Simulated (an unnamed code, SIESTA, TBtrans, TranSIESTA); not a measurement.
# Green-function transport: two Pt(111) faces with their outer planes 4.4 Å apart, part 3 of 4

A study of how the conductance of two Pt(111) faces with their outer planes 4.4 Å apart changes with the level of theory. The current runs along the third cell vector; the first and last atoms are layers of the leads.

SIESTA 5.4.2, TranSIESTA 5.4.2, TBtrans 5.4.2 and the unnamed code; PBE, numerical atomic orbitals (DZP), PseudoDojo norm-conserving files converted to PSML; other levels are named step by step (the session's first sound run).

So far, conductance (G₀): step 4 (transmission at zero bias, case PBE, DZP) 0.124. Also open channels of the lead: step 4 1.72.

## 5. The same cell by plane waves

This step: PBE, plane waves with PAW; transmission by layers (unnamed code).

Plane waves have no basis tied to the atoms, so this run checks the orbital bases from outside. It uses PAW potentials and a periodic cell whose end atoms stand for the leads. Level: PBE, plane waves with PAW; transmission by layers.

input.yaml reads:

```yaml
crystal:
  lattice:
    - [2.8072139213, 0.0, 0.0]
    - [1.4036069607, 2.4311185697, 0.0]
    - [0.0, 0.0, 29.6128862555]
  atoms:
    - { symbol: Pt, position: [0.0, 0.0, 0.0387007289] }
    - { symbol: Pt, position: [0.333333333, 0.333333333, 0.1161021868] }
    - { symbol: Pt, position: [0.666666667, 0.666666667, 0.1935036447] }
    - { symbol: Pt, position: [0.0, 0.0, 0.2709051026] }
    - { symbol: Pt, position: [0.333333333, 0.333333333, 0.3483065605] }
    - { symbol: Pt, position: [0.666666667, 0.666666667, 0.4257080184] }
    - { symbol: Pt, position: [0.0, 0.0, 0.5742919816] }
    - { symbol: Pt, position: [0.333333333, 0.333333333, 0.6516934395] }
    - { symbol: Pt, position: [0.666666667, 0.666666667, 0.7290948974] }
    - { symbol: Pt, position: [0.0, 0.0, 0.8064963553] }
    - { symbol: Pt, position: [0.333333333, 0.333333333, 0.8838978132] }
    - { symbol: Pt, position: [0.666666667, 0.666666667, 0.9612992711] }
kpoints:
  mp_grid: { grid: [10, 10, 1] }
hamiltonian:
  xc: pbe
scf:
  occupations: { method: fermi_dirac, width: 0.05 }
output:
  transmission: { leads: [[0, 3]], e_range: [-1.0, 1.0], de: 0.04, kmesh: [18, 18] }
  write_potential: true
  write_density: true
  volumetric_format: npy
```

Started as:

```console
$ dft run input.yaml --threads 4 --pin off --max-ram 7168MiB --backend cpu --events-out ev --progress --plain --runs-dir out
```

Numbers of over 12 decimals in the logs are rounded to 6 here.

The log of the run:

```text
Engine: dft, aarch64-unknown-linux-gnu
Pseudopotentials: kind: paw
Pseudopotential: Pt, paw, valence charge 18, recommended cutoff 420 eV (normal), Pt.paw
Functional definition: PBE
  parameter kappa = 0.804
  parameter beta = 0.066725
  exchange = pbe_x(kappa = kappa, mu = beta*pi^2/3)
  correlation = pbe_c(beta = beta)
Crystal: 12 atoms, lattice volume = 202.098 Å³
Basis set: ecut = 420 eV, 3975 PW (Γ)
Bands: 130, of which v1, the nominal top of the filled ones, is band 108 counted from 1 (107 counted from 0)
Symmetry: 12 space group operations
Space group: P-3m1 (ITA 164), of the structure as read, at distance tolerance 5.9e-5 Å
k-points: 14 of 100
Non-local potential: Pt, projectors of the file, l = 0: 3, l = 1: 2, l = 2: 2, l = 3: 1
PAW form: soft (Blöchl's): semilocal exchange-correlation on the pseudo side does not see the compensation charge
PAW one-centre angular grid: Pt, 590 points (default); XC on 64 Gauss nodes
Initial density: superposition of atomic densities (neutral atoms: chi_scale 0, normalization atom), corrected by the library's trained network
Initial wavefunctions: pseudopotential atomic-orbital guess
Functional: x = pbe(κ = 0.804, μ = 0.219515), c = pbe(β = 0.066725)
SCF iter   1: F=—  HF=-150275.084093 eV  |F-HF|=—  |Δ(HF+E_count)|=         —  Δρ=1.95e-2  dr2=3.86e1  ethr=1.77e-3  ⟨swp⟩=6.0  Hψ=6000  notcnv=0  defer=66
preconditioner: auto → LDOS  [metal: Δε(μ)=0.006 eV  Ē_g=8.321 eV  σ=0.050 eV  W_gap=0.03  n_scr=80 (ndim 8)  ℏωp=28.6 eV  f_vac=0.051  D(μ)=22.65/eV (n_scr^D=282)  β→1.0]
SCF iter   2: F=—  HF=-150274.978873 eV  |F-HF|=—  |Δ(HF+E_count)|=   1.05e-1  Δρ=5.06e-3  dr2=2.04e-1  ethr=1.77e-3  ⟨swp⟩=1.0  Hψ=2100  notcnv=0  defer=73
SCF iter   3: F=—  HF=-150274.976317 eV  |F-HF|=—  |Δ(HF+E_count)|=   2.56e-3  Δρ=3.21e-3  dr2=4.48e-2  ethr=9.46e-5  ⟨swp⟩=2.0  Hψ=2561  notcnv=0  defer=137
SCF iter   4: F=—  HF=-150274.969630 eV  |F-HF|=—  |Δ(HF+E_count)|=   6.69e-3  Δρ=7.94e-4  dr2=1.01e-2  ethr=2.07e-5  ⟨swp⟩=2.0  Hψ=2675  notcnv=0  defer=137
SCF iter   5: F=—  HF=-150274.969370 eV  |F-HF|=—  |Δ(HF+E_count)|=   2.60e-4  Δρ=4.66e-4  dr2=2.03e-3  ethr=4.66e-6  ⟨swp⟩=1.8  Hψ=1757  notcnv=0  defer=137
SCF iter   6: F=—  HF=-150274.969310 eV  |F-HF|=—  |Δ(HF+E_count)|=   5.99e-5  Δρ=1.83e-4  dr2=1.73e-4  ethr=9.39e-7  ⟨swp⟩=1.5  Hψ=1701  notcnv=0  defer=137
SCF iter   7: F=—  HF=-150274.969311 eV  |F-HF|=—  |Δ(HF+E_count)|=   6.83e-7  Δρ=9.33e-5  dr2=6.41e-5  ethr=8.02e-8  ⟨swp⟩=1.9  Hψ=2205  notcnv=0  defer=137
SCF iter   8: F=—  HF=-150274.969136 eV  |F-HF|=—  |Δ(HF+E_count)|=   1.75e-4  Δρ=3.14e-5  dr2=7.32e-6  ethr=2.97e-8  ⟨swp⟩=1.5  Hψ=1794  notcnv=0  defer=127
SCF iter   9: F=—  HF=-150274.969136 eV  |F-HF|=—  |Δ(HF+E_count)|=   4.79e-7  Δρ=1.21e-5  dr2=6.96e-7  ethr=3.39e-9  ⟨swp⟩=2.0  Hψ=1997  notcnv=0  defer=127
SCF iter  10: F=-150274.969135 eV  HF=-150274.969136 eV  |F-HF|=8.75e-8  |Δ(HF+E_count)|=   2.02e-8  Δρ=4.52e-6  dr2=9.94e-8  ethr=4.63e-11  ⟨swp⟩=10.5  Hψ=5623  notcnv=0
SCF 1 converged in 10 iterations: F = -150274.969135 eV  dr2 = 9.94e-8
  greatest PAW one-centre occupation: 1.000 electrons in one spin orbital (limit 2), on the Pt atom at site 8 (counted from 0), in its partial waves of l = 0
transmission: 197 of 1961 steps passed
transmission: 393 of 1961 steps passed
[...]
transmission: 1961 of 1961 steps passed
SCF converged after 10 iterations
Free energy (F): -150274.969135 eV
Harris-Foulkes:  -150274.969136 eV  (|F-HF|=8.75e-8)
Internal energy: -150274.781658 eV  (E = F + TS)
E sigma→0 (E₀):  -150274.875397 eV
Entropy (-TS):   -0.187478 eV (-15.623 meV/atom)
Fermi energy:    20.274342 eV
--- Per-component energies (eV) ---
  E_band       = -2159.873865
  E_kinetic    = 7640.335764
  E_local      = -34588.937443  (includes V_loc(G=0)·N_el)
  E_nonlocal   = 2399.218257
  E_hartree    = 14738.275404
  E_xc         = -3136.094323
  E_vxc        = -3626.839882  (∫ρ·V_xc dr)
  E_paw        = -113447.172513  (= ΣΔE_a)
  E_vpaw       = -3460.195093  (= ΣTr[D̂ρ^β])
  E_aug_tail   = 0.002428  (compensation charges beyond the density's cutoff)
  E_ewald      = -23880.409233
  E_smearing   = -0.187478  (= −TS)
  E_closure    = 0.000000  (closes the sum)
  Σ components = -150274.969135   (vs F -150274.969135, Δ=0.00e0)
--- Band table (eV; the first three rows and the last of 14) ---
  k-point 0: bands = [... 104 lower, 18.9825, 18.9825, 19.2195, 19.2195, 19.2280, 19.5043, 19.5043, 19.7935, ... 18 higher]
  k-point 1: bands = [... 104 lower, 18.9036, 18.9332, 19.0395, 19.1581, 19.2510, 19.5252, 19.5751, 19.6957, ... 18 higher]
  k-point 2: bands = [... 104 lower, 18.9993, 19.0102, 19.1502, 19.3180, 19.4129, 19.5598, 19.8439, 20.0822, ... 18 higher]
  k-point 13: bands = [... 104 lower, 20.1317, 20.1426, 20.2736, 20.3828, 23.5280, 23.6890, 23.9486, 24.3552, ... 18 higher]
--- Transmission ---
  basis      : 61 plane waves across, 53 finite elements along
  points     : 37, standing for a mesh of 18 x 18
  energies   : 51 from -1.000000 to 1.000000 eV about the Fermi level, 0.040000 eV apart; the leads are filled to 0.000000 eV, and channels, transmission and decay are at 0.000000 eV
  crystal 0  : Pt3, at the sites [0, 3], period 6.8762 Å, over 27.50 Å; its Hamiltonian steps by up to 1172.4 meV: too much for a lead, lay more layers or, if its atoms are ordered, name the step of that order
    offset         : up to 0.0000 Å between an atom of the period and one for which it stands
    channels       : 1.793210e0 a spin
    conductance    : none, the energies end too early or step too widely for 300 K: set another output.transmission.e_range or a lower de, or, where they end at an eighth of basis.ecutwfc, a higher one
    slowest decay  : 0.1680 /Å at (-0.3333, 0.3333)
  junction   : crystal 0 to crystal 0, 0.70 to 23.43 Å
    transmission   : 1.158130e-1 a spin
    conductance    : none, the energies end too early or step too widely for 300 K: set another output.transmission.e_range or a lower de, or, where they end at an eighth of basis.ecutwfc, a higher one
```

Wall time 58 s (4 threads of Arm Neoverse V1, shared host); peak memory 0.84 GiB.

Numbers from this step:

```yaml
free_energy: -150274.9691 eV
transmission_at_the_fermi_level: 0.1158
```

One spin. Transmission against energy, zero at the Fermi level:

| energy (eV) | transmission |
| --- | --- |
| -1.000 | 0.233 |
| -0.920 | 0.244 |
| -0.800 | 0.246 |
| -0.720 | 0.159 |
| -0.600 | 0.186 |
| -0.520 | 0.211 |
| -0.440 | 0.211 |
| -0.400 | 0.208 |
| -0.320 | 0.210 |
| -0.200 | 0.183 |
| -0.120 | 0.151 |
| 0.000 | 0.116 |
| 0.120 | 0.108 |
| 0.200 | 0.0954 |
| 0.320 | 0.0942 |
| 0.400 | 0.0960 |
| 0.480 | 0.0974 |
| 0.600 | 0.102 |
| 0.720 | 0.106 |
| 0.800 | 0.110 |
| 0.880 | 0.114 |
| 1.000 | 0.0980 |

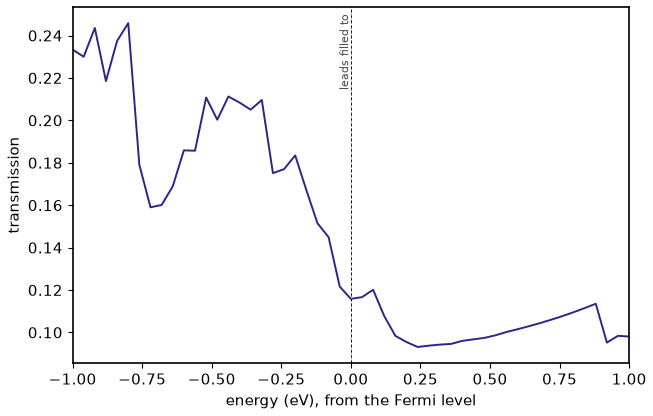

Transmission against energy.

One spin. Open channels of the lead against energy, zero at the Fermi level:

| energy (eV) | open channels of the lead |
| --- | --- |
| -1.000 | 1.80 |
| -0.800 | 1.52 |
| -0.600 | 1.69 |
| -0.400 | 1.80 |
| -0.200 | 2.08 |
| 0.000 | 1.79 |
| 0.200 | 1.21 |
| 0.400 | 0.75 |
| 0.600 | 0.620 |
| 0.800 | 0.694 |
| 1.000 | 0.713 |

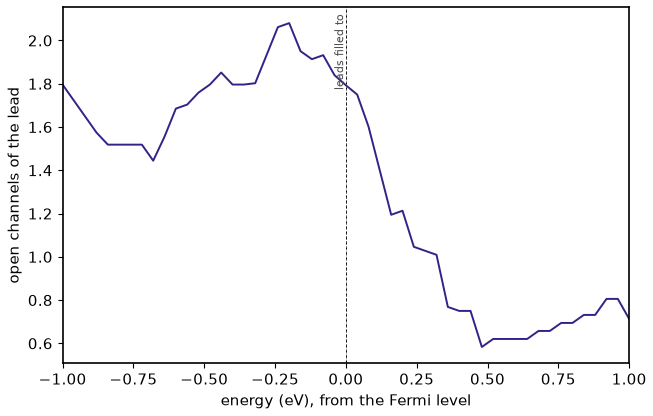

Open channels of the lead against energy.

The transmission at the Fermi level is 0.116.

At the Fermi level the transmission is 0.116.

## 6. The junction at zero bias, case basis TZP

This step: PBE, numerical atomic orbitals (TZP), PseudoDojo norm-conserving files converted to PSML; open system by non-equilibrium Green functions (TranSIESTA 5.4.2).

Changed here: basis TZP. A smaller basis is cheaper as a rule and a larger one more complete; the conductance shows what that is worth. The electrode was run again at this level first.

DEV.fdf reads:

```
SystemLabel DEV
NumberOfAtoms 12
NumberOfSpecies 1
%block ChemicalSpeciesLabel
  1 78 Pt
%endblock ChemicalSpeciesLabel
LatticeConstant 1.0 Ang
%block LatticeVectors
  2.807214 0.000000 0.000000
  1.403607 2.431119 0.000000
  0.000000 0.000000 29.612886
%endblock LatticeVectors
AtomicCoordinatesFormat Ang
%block AtomicCoordinatesAndAtomicSpecies
  0.000000 0.000000 1.146040 1
  1.403607 0.810373 3.438121 1
  2.807214 1.620746 5.730201 1
  0.000000 0.000000 8.022282 1
  1.403607 0.810373 10.314363 1
  2.807214 1.620746 12.606443 1
  0.000000 0.000000 17.006443 1
  1.403607 0.810373 19.298524 1
  2.807214 1.620746 21.590604 1
  0.000000 0.000000 23.882685 1
  1.403607 0.810373 26.174765 1
  2.807214 1.620746 28.466846 1
%endblock AtomicCoordinatesAndAtomicSpecies
XC.Functional GGA
XC.Authors PBE
PAO.BasisSize TZP
PAO.EnergyShift 0.01 Ry
PAO.SplitNorm 0.15
Mesh.Cutoff 300 Ry
ElectronicTemperature 300 K
Spin non-polarized
MaxSCFIterations 200
SCF.MustConverge true
SCF.DM.Tolerance 0.002
SCF.H.Tolerance 0.03 eV
TS.SCF.DM.Tolerance 0.0001
TS.SCF.H.Tolerance 2.205e-04 Ry
SCF.Mixer.Method Pulay
SCF.Mixer.Weight 0.05
SCF.Mixer.History 10
WriteMullikenPop 1
%block kgrid.MonkhorstPack
  10 0 0 0.0
  0 10 0 0.0
  0 0 2 0.0
%endblock kgrid.MonkhorstPack
%block TS.Elecs
  Left
  Right
%endblock TS.Elecs
%block TS.Elec.Left
  HS ELEC.TSHS
  DM-init bulk
  chemical-potential Left
  semi-inf-direction -A3
  electrode-position 1
  bulk true
  Eta 0.0001 eV
  Out-of-core false
  tbt.Out-of-core false
%endblock TS.Elec.Left
%block TS.Elec.Right
  HS ELEC.TSHS
  DM-init bulk
  chemical-potential Right
  semi-inf-direction +A3
  electrode-position end -1
  bulk true
  Eta 0.0001 eV
  Out-of-core false
  tbt.Out-of-core false
%endblock TS.Elec.Right
%block TS.ChemPots
  Left
  Right
%endblock TS.ChemPots
%block TS.ChemPot.Left
  mu V/2
  contour.eq
    begin
      C-Left
      T-Left
    end
%endblock TS.ChemPot.Left
%block TS.Contour.C-Left
  part circle
  from -120.0 eV + V/2 to -10 kT + V/2
  points 40
  method g-legendre
%endblock TS.Contour.C-Left
%block TS.Contour.T-Left
  part tail
  from prev to inf
  points 10
  method g-fermi
%endblock TS.Contour.T-Left
%block TS.ChemPot.Right
  mu -V/2
  contour.eq
    begin
      C-Right
      T-Right
    end
%endblock TS.ChemPot.Right
%block TS.Contour.C-Right
  part circle
  from -120.0 eV - V/2 to -10 kT - V/2
  points 40
  method g-legendre
%endblock TS.Contour.C-Right
%block TS.Contour.T-Right
  part tail
  from prev to inf
  points 10
  method g-fermi
%endblock TS.Contour.T-Right
TS.Elecs.Neglect.Principal true
TS.Contours.Eq.Pole 2.5 eV
%block TS.Contours.nEq
  neq
%endblock TS.Contours.nEq
%block TS.Contour.nEq.neq
  part line
  from -|V|/2 - 5 kT to |V|/2 + 5 kT
  delta 0.02 eV
  method mid-rule
%endblock TS.Contour.nEq.neq
Diag.ParallelOverK true
SaveElectrostaticPotential true
DM.UseSaveDM true
SolutionMethod transiesta
TS.Voltage 0 eV
TS.SCF.dQ.Converge false
TS.Contours.nEq.Eta 0.005 eV
```

Started as:

```console
$ OMP_NUM_THREADS=1 mpirun -n 4 siesta DEV.fdf > tzp.scf0.out
```

The log of the run:

```text
[...]
initatomlists: Number of atoms, orbitals, and projectors:     12   300   384
siesta: k-grid: Number of k-points = 116
ts: Voltage                                         =    0.0000 Volts
Attempting to read DM, EDM from TSDE file... Failed...
Attempting to read DM from file... Failed...
InitMesh: MESH = 30 x 30 x 320 = 288000
[...]
iscf     Eharris(eV)        E_KS(eV)     FreeEng(eV)     dDmax    Ef(eV) dHmax(eV)
[...]
ts-scf:   11   -49990.604551   -49990.640571   -49990.640571  0.000302 -3.313135  0.006341
[...]
ts-scf:   13   -49990.696290   -49990.652999   -49990.652999  0.000579 -3.313135  0.002247
ts-q:   107.434    53.435     0.566    53.435     0.566 -0.837E-04
ts-scf:   14   -49990.641497   -49990.647297   -49990.647297  0.000056 -3.313135  0.001581
[...]
SCF Convergence by DM+H criterion
max |DM_out - DM_in|         :     0.0000562260
max |H_out - H_in|      (eV) :     0.0015812411
     Q(TS) - Q(dev)          :    -0.0000837424
SCF cycle converged after 14 iterations
Total charge                  [Q]  :    215.99992
Excess charge                [dQ]  : -8.37424E-05
siesta:         Total =  -42629.218216
siesta:         Fermi =      -3.313135
Job completed
```

The potential energy less E_F, planar mean oscillates, so the rows of the table below give means over windows of 2.31 Å about each position, cut where the curve ends. Its maxima inside the range that stand out by 2 % of the span (Å: eV): 2.3: -0.00263, 4.6: -0.0407, 6.8: -0.00453, 9.2: 8.6e-4, 11.5: 0.185, 14.8: 5.45, 18.1: 0.185, 20.5: 9.8e-4, 22.8: -0.00440, 25.0: -0.0406, 27.4: -0.128. Its minima: 1.1: -37.9, 3.4: -38.0, 5.7: -38.0, 8.1: -38.0, 10.3: -37.9, 12.7: -37.4, 17.0: -37.9, 19.3: -37.9, 21.6: -38.0, 23.9: -38.0, 26.2: -38.0, 28.5: -37.9.

Electrostatic, planar mean. The potential energy less E_F, planar mean by z; means over each step:

| z (Å) | potential energy less E_F, planar mean (eV) |
| --- | --- |
| 1.16 | -15.5 |
| 3.46 | -15.4 |
| 5.77 | -15.5 |
| 8.08 | -15.4 |
| 10.39 | -15.5 |
| 12.70 | -14.7 |
| 15.01 | 4.34 |
| 17.32 | -15.2 |
| 19.63 | -15.5 |
| 21.94 | -15.5 |
| 24.25 | -15.5 |
| 26.56 | -15.5 |
| 28.87 | -19.4 |

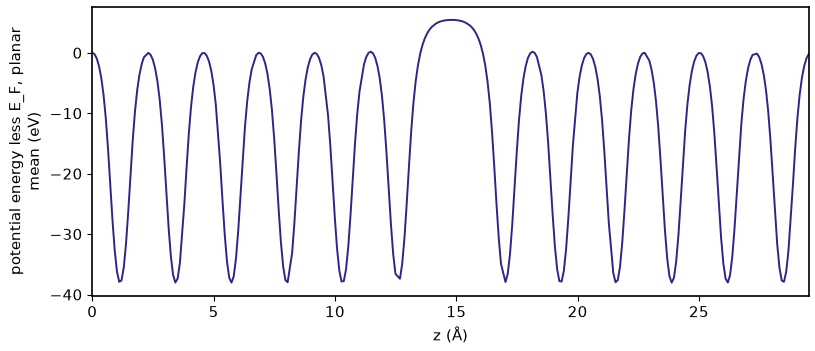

Potential energy less E_F, planar mean, plotted against z.

The open region is not held to a fixed charge; it ends 8.4e-5 electron under neutrality, which is small.

## 7. Transmission at zero bias, case basis TZP

This step: PBE, numerical atomic orbitals (TZP), PseudoDojo norm-conserving files converted to PSML; open system by non-equilibrium Green functions (TBtrans 5.4.2).

TBT.fdf reads:

```
TS.Voltage 0 eV
%block TBT.k
  18 0 0 0.0
  0 18 0 0.0
  0 0 1 0.0
%endblock TBT.k
%block TBT.Contour.line
  from -1.02 eV to 1.02 eV
  delta 0.04 eV
  method mid-rule
%endblock TBT.Contour.line
TBT.T.Bulk true
TBT.DOS.Gf true
TBT.T.Eig 0
TBT.Elecs.Eta 0.0001 eV
%include DEV.fdf
```

Started as:

```console
$ OMP_NUM_THREADS=1 mpirun -n 4 tbtrans TBT.fdf > tzp.tbt0.out
```

The log of the run:

```text
[set-up: chosen lines alone; mixer, timer, moment and ruler lines and repeats of a warning are left out throughout]
                           *  WELCOME TO TBtrans  *
reinit: Reading from file TBT.fdf
reinit: System Label: DEV
tbt: Number of transport k-points = 164
tbt: Electronic temperature (reference)             =  300.0000 K
tbt: No applied bias
tbt:           >> Electrodes <<
tbt: >> Left
tbt:   Chemical shift                               =    0.000000 eV
tbt:   Electronic temperature                       =  300.000000 K
[...]
tbt:   Chemical shift                               =    0.000000 eV
tbt:   Electronic temperature                       =  300.000000 K
tbt:   Electrode self-energy imaginary Eta          =  0.1000E-03 eV
ts:              >> TBtrans contour <<
 Left principal cell is perfect!
 Right principal cell is perfect!
Region (6): [A]-device
  [ 4 -- 9 ]
  [ 1 -- 3 ]
  [ 4 -- 5 ]
  [ 10 -- 12 ]
  [ 8 -- 9 ]
Region (4): [TRI] device region
tbt: Estimated file size of DEV.TBT.nc: 9.677 MB
[...]
Currents (ensure entire Fermi function window):
Left -> Right, V [V] / I [A]:  0.00000     V /  0.00000     A
Left -> Right, V [V] / P [W]:  0.00000     V /  0.00000     W
```

One spin. Table of transmission by energy, zero at the Fermi level:

| energy (eV) | transmission |
| --- | --- |
| -1.000 | 0.225 |
| -0.920 | 0.219 |
| -0.800 | 0.235 |
| -0.720 | 0.155 |
| -0.600 | 0.168 |
| -0.520 | 0.203 |
| -0.400 | 0.179 |
| -0.360 | 0.213 |
| -0.320 | 0.182 |
| -0.200 | 0.180 |
| -0.120 | 0.149 |
| 0.000 | 0.115 |
| 0.120 | 0.105 |
| 0.200 | 0.0918 |
| 0.320 | 0.0913 |
| 0.400 | 0.0930 |
| 0.480 | 0.0942 |
| 0.600 | 0.0976 |
| 0.720 | 0.101 |
| 0.800 | 0.104 |
| 0.880 | 0.108 |
| 0.960 | 0.111 |
| 1.000 | 0.0961 |

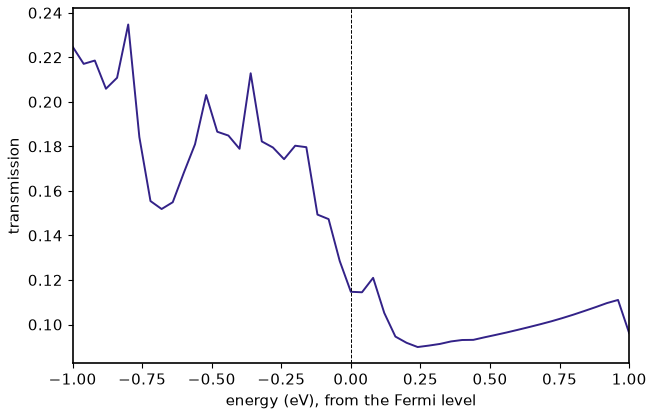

Transmission against energy.

The conductance is 0.121 G0, 2.3 % under that of the case PBE, DZP. Per area that is a resistance of 0.00727 Ω µm², or 6.77 fΩ m² once the contact resistance of the lead's 1.758 channels (thermal mean) is taken off.

## 8. The junction at zero bias, case two zetas on s and p semicore shells

This step: PBE, numerical atomic orbitals (DZP), PseudoDojo norm-conserving files converted to PSML; open system by non-equilibrium Green functions (TranSIESTA 5.4.2).

Changed here: two zetas on s and p semicore shells. A second zeta on the semicore shells lowers the energy and can shift d bands. The electrode was run again at this level first.

Edit DEV.fdf of step 6 so:

```diff
@@ -29,3 +29,3 @@
 XC.Authors PBE
-PAO.BasisSize TZP
+PAO.BasisSize DZP
 PAO.EnergyShift 0.01 Ry
@@ -45,2 +45,13 @@
 WriteMullikenPop 1
+%block PAO.Basis
+Pt 4
+  n=5 0 2
+    0.0 0.0
+  n=6 0 2 P 1
+    0.0 0.0
+  n=5 1 2
+    0.0 0.0
+  n=5 2 2
+    0.0 0.0
+%endblock PAO.Basis
 %block kgrid.MonkhorstPack
@@ -62,3 +73,3 @@
   Eta 0.0001 eV
-  Out-of-core false
+  Out-of-core true
   tbt.Out-of-core false
@@ -73,3 +84,3 @@
   Eta 0.0001 eV
-  Out-of-core false
+  Out-of-core true
   tbt.Out-of-core false
```

Started as:

```console
$ OMP_NUM_THREADS=1 mpirun -n 4 siesta DEV.fdf > semicore.scf0.out
```

The log of the run:

```text
[...]
initatomlists: Number of atoms, orbitals, and projectors:     12   276   384
siesta: k-grid: Number of k-points = 116
ts: Voltage                                         =    0.0000 Volts
Attempting to read DM, EDM from TSDE file... Failed...
Attempting to read DM from file... Failed...
InitMesh: MESH = 30 x 30 x 320 = 288000
[...]
iscf     Eharris(eV)        E_KS(eV)     FreeEng(eV)     dDmax    Ef(eV) dHmax(eV)
[...]
ts-scf:   29   -50017.427486   -50017.417920   -50017.417920  0.000300 -3.224757  0.007411
[...]
ts-scf:   31   -50017.418964   -50017.419780   -50017.419780  0.000034 -3.224757  0.006287
ts-q:   107.635    53.635     0.365    53.635     0.365  0.132E-03
ts-scf:   32   -50017.403451   -50017.411698   -50017.411698  0.000083 -3.224757  0.002150
[...]
SCF Convergence by DM+H criterion
max |DM_out - DM_in|         :     0.0000834646
max |H_out - H_in|      (eV) :     0.0021498242
     Q(TS) - Q(dev)          :     0.0001319884
SCF cycle converged after 32 iterations
Total charge                  [Q]  :    216.00013
Excess charge                [dQ]  :  1.31988E-04
siesta:         Total =  -42630.247297
siesta:         Fermi =      -3.224757
Job completed
```

The potential energy less E_F, planar mean oscillates, so the rows of the table below give means over windows of 2.31 Å about each position, cut where the curve ends. Its maxima inside the range that stand out by 2 % of the span (Å: eV): 2.3: -0.0897, 4.6: -0.125, 6.8: -0.0899, 9.2: -0.0872, 11.5: 0.0650, 14.8: 5.53, 18.1: 0.0637, 20.5: -0.0898, 22.8: -0.0924, 25.0: -0.129, 27.4: -0.217. Its minima: 1.1: -37.9, 3.4: -38.1, 5.7: -38.1, 8.1: -38.0, 10.3: -37.9, 12.7: -37.5, 17.0: -38.0, 19.3: -37.9, 21.6: -38.0, 23.9: -38.1, 26.2: -38.1, 28.5: -37.9.

Electrostatic, planar mean. Potential energy less E_F, planar mean against z; means over each step:

| z (Å) | potential energy less E_F, planar mean (eV) |
| --- | --- |
| 1.16 | -15.5 |
| 3.46 | -15.5 |
| 5.77 | -15.6 |
| 8.08 | -15.5 |
| 10.39 | -15.5 |
| 12.70 | -14.8 |
| 15.01 | 4.39 |
| 17.32 | -15.3 |
| 19.63 | -15.6 |
| 21.94 | -15.6 |
| 24.25 | -15.6 |
| 26.56 | -15.6 |
| 28.87 | -19.5 |

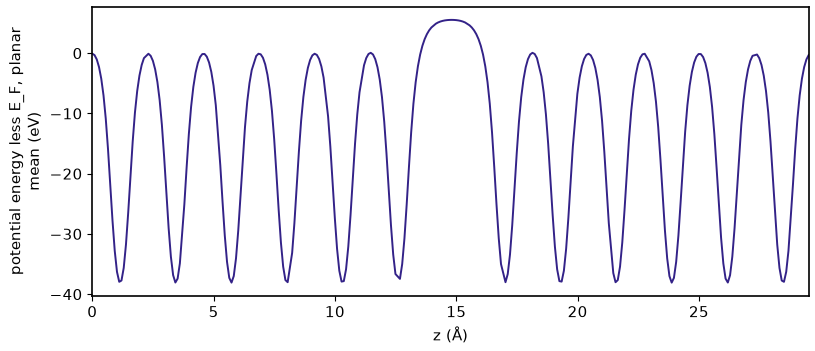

Potential energy less E_F, planar mean, plotted against z.

The open region is not held to a fixed charge; it ends 1.3e-4 electron over neutrality, which is small.

[end of part 3 of 4]

[Logs are printed without paths, hosts, clocks, repeated set-up lines and the standing remarks that a program may print on its own settings, such as how far it seeks lower states.]

[Hosts, paths, dates, database ids (printed as entryN), source tags and the programs' standing remarks are cut or masked in the printed files.]

[The hand estimate by Mott's formula is printed only where it lies within 25 % of the full integral.]
